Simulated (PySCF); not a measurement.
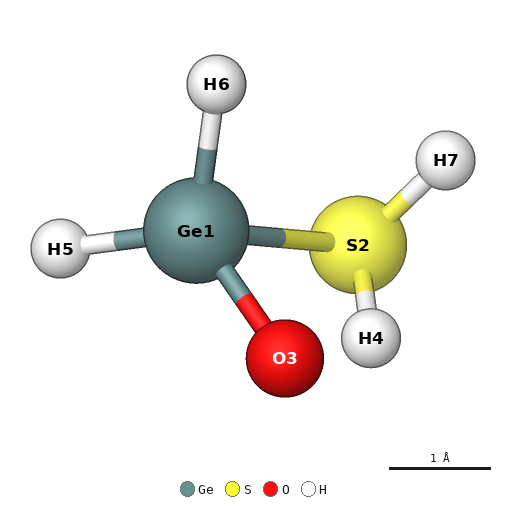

The view is orthographic, and the bar gives the scale. Computed geometry: PBE0-D4/def2-TZVP saddle-point search.

Give an XYZ file in the frame of the picture: x to the right, y up, z towards the viewer, origin at the mean of the atomic positions.

```xyz
7
GeH4OS
Ge  -0.80   0.07   0.57
S    0.82  -0.07  -1.43
O    0.09  -1.20   1.18
H    0.95  -1.00  -0.37
H   -2.15  -0.11  -0.14
H   -0.60   1.53   1.04
H    1.69   0.77  -0.86
```

Cost: the run behind this (7 atoms in its input) took 56 s on 4 threads of Arm Neoverse V2. The host was shared with other jobs, which can slow a run.
